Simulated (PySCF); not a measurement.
## Electronic structure of C5H8BFO (SMILES C=COB/C=C\CF) in real space

Input

```
{"job": {"kind": "uv", "xc": "CAM-B3LYP", "basis": "def2-SVPD", "nstates": 8, "ntriplets": 3}, "charge": 0, "multiplicity": 1}
C      3.719455     0.266919    -0.718114
C      2.497530    -0.241258    -0.720194
O      1.458347     0.391130    -0.128813
B      0.199236    -0.068237    -0.094145
C     -0.835709     0.830493     0.644671
C     -2.135790     0.583032     0.807100
C     -2.853619    -0.627645     0.301180
F     -4.185461    -0.572573     0.638933
H      3.929362     1.208791    -0.242599
H      4.533443    -0.248380    -1.191880
H      2.267017    -1.191535    -1.195644
H     -0.088464    -1.098040    -0.600761
H     -0.463657     1.753990     1.072087
H     -2.781821     1.271555     1.338390
H     -2.456971    -1.549504     0.741042
H     -2.810498    -0.699796    -0.791278
```

Command:

```sh
OMP_NUM_THREADS=1 python probes_run.py task.json out
```

Geometry: GFN2-xTB.

Method: CAM-B3LYP/def2-SVPD, SCF density, gas phase (PySCF).

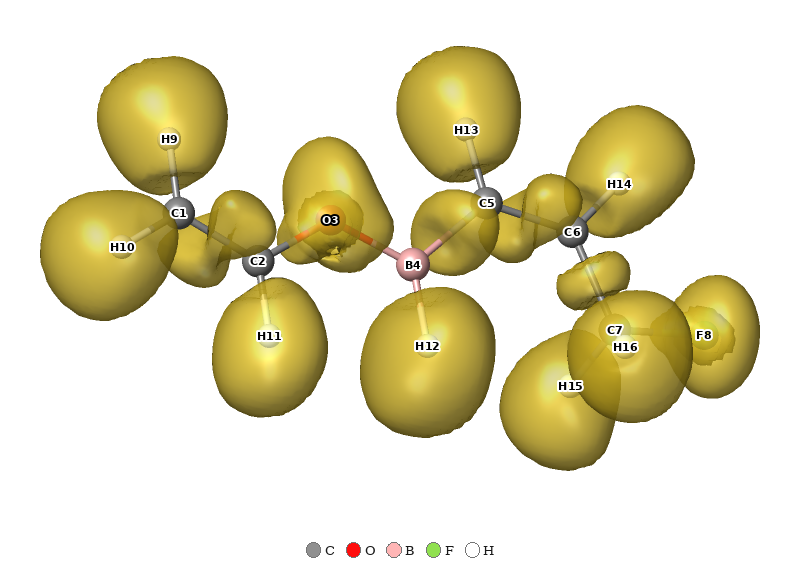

Figure 1. Isosurface of the electron localisation function at 0.75 (yellow), seen at a tilt. Core shells and regions of very low density are left out.

### What do the ELF domains correspond to?

At this value the surface marks out one region between bonded B–C atoms (shared pairs), three regions between bonded C–C atoms (shared pairs), eight regions around hydrogen nuclei, one region on F in which the atom's valence shell and bonds are merged and one region on O in which the atom's valence shell and bonds are merged. Along the contacts the grid gives the following. C–C (1.32 Å): the ELF peaks at about 0.95 between the atoms: a short, multiple covalent bond. B–O (1.34 Å): the ELF peaks at about 0.90 between the atoms (a short, strongly polar bond).

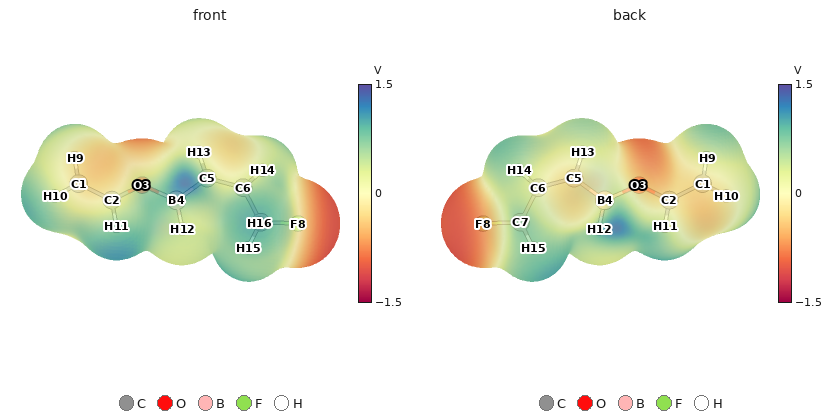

Figure 2. The electrostatic potential painted on the density surface at 0.002 e/bohr³, seen from the front and from behind; the colour scale runs from red (negative) to blue (positive).

### Where is the surface potential most negative and most positive?

The most negative region (about −1.0 V) lies over F8, the most positive (about +1.2 V) over B4.

### How polar is the molecule by this calculation?

Its dipole moment is 1.91 D.

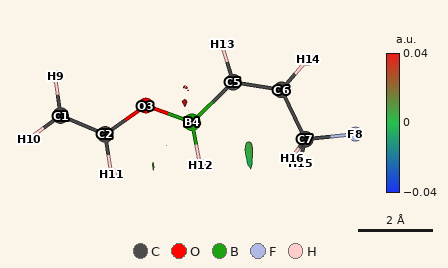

Figure 3. Non-covalent interaction (NCI) plot: the surface where the reduced density gradient is 0.6, for densities under 0.05 a.u., coloured by sign(λ₂)ρ; seen across its widest extent.

### Which non-covalent interactions does the plot reveal?

Between C7 and H16 on one side and B4 and H12 on the other: a weak contact (green).

Time and hardware: the TDDFT CAM-B3LYP/def2-SVPD run behind this (16 atoms in its input) took 2.4 min of wall time on one thread of Intel Xeon at 2.5 GHz, with a peak memory of 1 GiB. The host was shared with other jobs.
